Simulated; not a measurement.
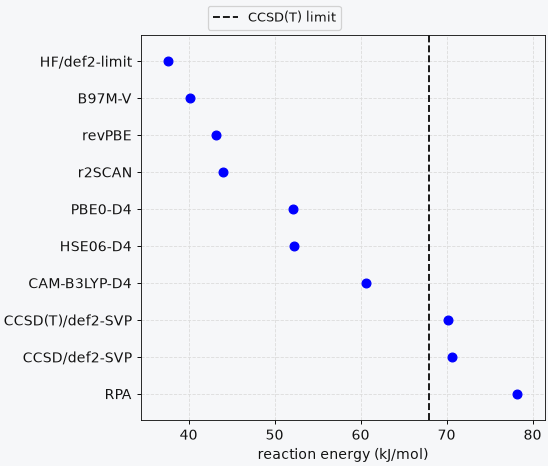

Electronic reaction energy of GaH₃O ([OH][GaH2]) + Cl ([Cl]) [doublet] → GaH₂O ([O][GaH2]) [doublet] + HCl (Cl) (SMILES in brackets) at several levels (functionals in def2-TZVPP unless a basis is named), isolated molecules at PBE0-D4 triple-zeta geometries, minima by their frequencies, no zero-point or thermal terms. The line is frozen-core CCSD(T) at the basis limit (MP2 extrapolated from triple and quadruple zeta, plus CCSD(T) less MP2 in a smaller set). RPA holds a correlation term that converges slowly with the basis, so part of the distance to the limit is basis error. No dispersion term is added to revPBE and r2SCAN. The distance of CCSD(T)/def2-SVP and CCSD/def2-SVP to the limit includes basis error.

> What range do the values span, the line included?

From 37.7 kJ/mol (HF/def2-limit) to 78.2 kJ/mol (RPA).

> Give the values.

| level | kJ/mol | less CCSD(T) limit |
| --- | --- | --- |
| HF/def2-limit | 37.7 | −30.3 |
| B97M-V | 40.1 | −27.8 |
| revPBE | 43.2 | −24.7 |
| r2SCAN | 43.9 | −24.0 |
| PBE0-D4 | 52.1 | −15.8 |
| HSE06-D4 | 52.3 | −15.7 |
| CAM-B3LYP-D4 | 60.6 | −7.4 |
| CCSD(T)/def2-SVP | 70.2 | 2.2 |
| CCSD/def2-SVP | 70.7 | 2.8 |
| RPA | 78.2 | 10.3 |
| CCSD(T) limit | 67.9 | 0.0 |

Known limits of this run: no scalar relativity up to krypton; outer-core shells are correlated without core-valence functions, which makes the correlated values less sure.
